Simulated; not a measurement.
**Lithium, hcp: HSE06 at the PBE geometry**

How do the levels change when part of the exchange is made exact, and what does it cost? Spin polarisation is left out. The geometry was relaxed under PBE beforehand and is kept. Exact exchange is dear, so the k-mesh is coarse, and PBE is run on the same mesh for comparison.

Computed with an electronic-structure code (DFT, plane waves (420 eV) with PBE-made PAW files, scalar-relativistic; functionals as named at each step, unless a step says otherwise).

## 1. The structure to begin with

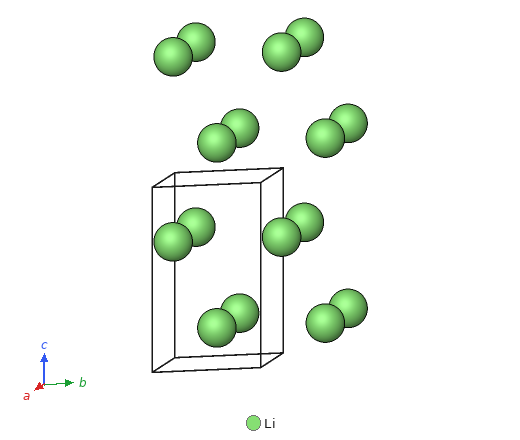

The structure, seen slightly off an axis (lithium green). 2×2×2 cells are drawn. Any atoms on the faces are drawn again on the opposite ones.

Coordinates:

```cif
data_structure
_symmetry_space_group_name_H-M 'P6_3/mmc'
_symmetry_Int_Tables_number 194
_cell_length_a 3.0581
_cell_length_b 3.0581
_cell_length_c 4.9885
_cell_angle_alpha 90.000
_cell_angle_beta 90.000
_cell_angle_gamma 120.000
_cell_volume 40.40
loop_
_atom_site_label
_atom_site_type_symbol
_atom_site_symmetry_multiplicity
_atom_site_Wyckoff_symbol
_atom_site_fract_x
_atom_site_fract_y
_atom_site_fract_z
_atom_site_occupancy
Li1 Li 2 c 0.33333 0.66667 0.25000 1
```

## 2. PBE on the coarse mesh

The run with PBE.

File input.yaml:

```yaml
crystal:
  lattice:
    - [3.058115789, 0.0, 0.0]
    - [-1.5290578945, 2.648405961, 0.0]
    - [0.0, 0.0, 4.9885081957]
  atoms:
    - { symbol: Li, position: [0.3333333333, 0.6666666667, 0.25] }
    - { symbol: Li, position: [0.6666666667, 0.3333333333, 0.75] }
hamiltonian:
  xc: pbe
  pseudopotentials:
    kind: paw
    paw:
      Li: "pseudopotentials/Li.paw"
basis:
  ecutwfc: 420
  fft_grid_basis: typed
kpoints:
  mp_grid: { grid: [6, 6, 4], shift: [0, 0, 0] }
magnetization:
  spin_polarized: false
scf:
  occupations: { method: fermi_dirac, width: 0.1 }
```

Run with:

```console
dft run input.yaml --threads 4 --pin off --max-ram 8192MiB --backend cpu --events-out ev --progress --plain --runs-dir out
```

Output, cut to the lines that bear on the results:

```text
Warning: RAYON_NUM_THREADS=4 ignored (pool sized by the plan → 4); use --threads N
[...]
Pseudopotentials: kind: paw
Pseudopotential: Li, paw, valence charge 3, recommended cutoff 420 eV (normal), <dir>
Functional definition: PBE
[...]
Crystal: 2 atoms, lattice volume = 40.403 Å³
Basis set: ecut = 420 eV, 785 PW (Γ)
Bands: 7, of which v1, the nominal top of the filled ones, is band 3 counted from 1 (2 counted from 0)
Symmetry: 24 space group operations
Space group: P63/mmc (ITA 194), of the structure as read, at distance tolerance 3.4e-5 Å
k-points: 21 of 144
[...]
SCF iter   1: F=—  HF=-409.388488 eV  |F-HF|=—  |Δ(HF+E_count)|=         —  Δρ=5.12e-4  dr2=1.47e-4  ethr=1.77e-3  ⟨swp⟩=4.0  Hψ=1005  notcnv=0
[...]
SCF iter   6: F=-409.388491 eV  HF=-409.388491 eV  |F-HF|=0.00e0  |Δ(HF+E_count)|=  1.17e-11  Δρ=3.70e-8  dr2=2.81e-13  ethr=1.00e-12  ⟨swp⟩=1.0  Hψ=363  notcnv=0
[...]
SCF converged after 6 iterations
Free energy (F): -409.388491 eV
[...]
E sigma→0 (E₀):  -409.375428 eV
Entropy (-TS):   -0.026127 eV (-13.064 meV/atom)
Fermi energy:    0.973618 eV
[...]
```

Wall time 0.24 s (4 threads of Arm Neoverse V1, shared host); peak memory 0.24 GiB.

## 3. HSE06 on the coarse mesh

The run with HSE06.

input.yaml: that of step 2 with these lines changed.

```diff
@@ -9,3 +9,3 @@
 hamiltonian:
-  xc: pbe
+  xc: hse06
   pseudopotentials:
```

Run with:

```console
dft run input.yaml --threads 4 --pin off --max-ram 8192MiB --backend cpu --events-out ev --progress --plain --runs-dir out
```

Output, cut to the lines that bear on the results:

```text
Warning: RAYON_NUM_THREADS=4 ignored (pool sized by the plan → 4); use --threads N
[...]
[... 2 set-up lines as earlier in the session ...]
Functional definition: HSE06
[...]
Crystal: 2 atoms, lattice volume = 40.403 Å³
Basis set: ecut = 420 eV, 785 PW (Γ)
Bands: 7, of which v1, the nominal top of the filled ones, is band 3 counted from 1 (2 counted from 0)
[... 2 set-up lines as earlier in the session ...]
k-points: 21 of 144
[...]
SCF iter   1: F=—  HF=-409.388442 eV  |F-HF|=—  |Δ(HF+E_count)|=         —  Δρ=5.13e-4  dr2=1.47e-4  ethr=1.77e-3  ⟨swp⟩=8.3  Hψ=786  notcnv=0
[...]
Frozen-core exchange: fock
[...]
SCF 2 stopped early in 5 iterations: F = -409.492635 eV  dr2 = 1.23e-7
hybrid outer 1: dexx = +5.262e-4 eV, tail = 1.91e-6 eV
[...]
Frozen-core exchange: fock
[...]
SCF iter   2: F=-409.492642 eV  HF=-409.492642 eV  |F-HF|=3.99e-10  |Δ(HF+E_count)|=   1.25e-7  Δρ=1.91e-6  dr2=2.34e-9  ethr=9.39e-12  ⟨swp⟩=2.3  Hψ=609  notcnv=0  defer=2
[...]
hybrid outer 2: dexx = +2.574e-8 eV, tail = 8.13e-9 eV, Δε = 1.22e-3 eV (about 8.82e-5 eV left of the loop's levels)
hybrid SCF converged: 2 outer / 7 inner (+5 warm-up), last move |dexx| = 2.57e-8 eV, tail = 8.13e-9 eV
Stability not checked: this state was not tested for a lower state beside it, because the functional holds exact exchange (a hybrid, or Hartree-Fock), whose exchange loop this test does not read (fock_operator; see scf.lower_state_search)
Free energy (F): -409.492642 eV
Frozen-core exchange: fock
[...]
E sigma→0 (E₀):  -409.482303 eV
Entropy (-TS):   -0.020678 eV (-10.339 meV/atom)
Fermi energy:    0.961636 eV
[...]
--- Band table (eV; the first three rows and the last of 21) ---
  k-point 0: bands = ["-49.1383", "-49.1188", "-3.3266", "1.1109", "4.2493"]
[...]
  guard bands above this table: 2 of the run's 7 bands. The solve was not asked for them (output.publish_guard_bands: true or output.eigenvalues: true publishes all)
```

Run time: 2.4 s. Hardware: 4 threads of Arm Neoverse V1, shared host; peak memory 0.65 GiB.

## 4. Side by side

```
functional               gap on the mesh  Fermi energy (eV)  SCF cycles  exchange loops  CPU time
       PBE  none (levels filled in part)              0.974           6               -    0.55 s
     HSE06  none (levels filled in part)              0.962          12               2     7.6 s
```

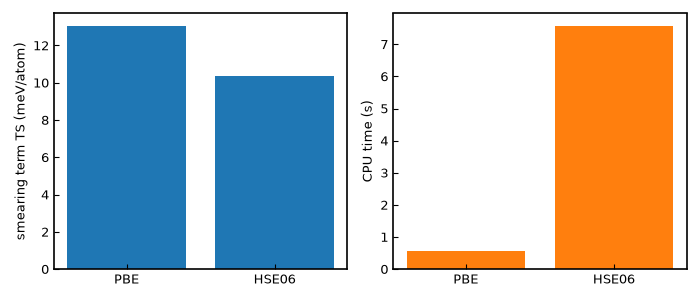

Smearing term and CPU time by functional.

## 5. Outcome

| quantity | value |
| --- | --- |
| PBE: gap | none (levels filled in part) |
| HSE06: gap | none (levels filled in part) |
| HSE06: SCF cycles, exchange loops | 12, 2 |
| HSE06: CPU time over that of PBE | 14 |
| HSE06: relative to bcc | -3 meV/atom |

What this shows: Both PBE and HSE06 leave levels filled in part. HSE06 cost 14 times the CPU time of PBE. HSE06 needed 2 outer loops of the exchange operator. To compare with dense-mesh energies, the change of PBE from this mesh and smearing to its dense run (-0.2 meV/atom, from a run not shown) is added. Under HSE06 it lies 3 meV/atom below bcc (computed apart in the same way); on such meshes a few tens of meV are uncertain for metals. The total energies in the logs cannot be compared from one functional to another.
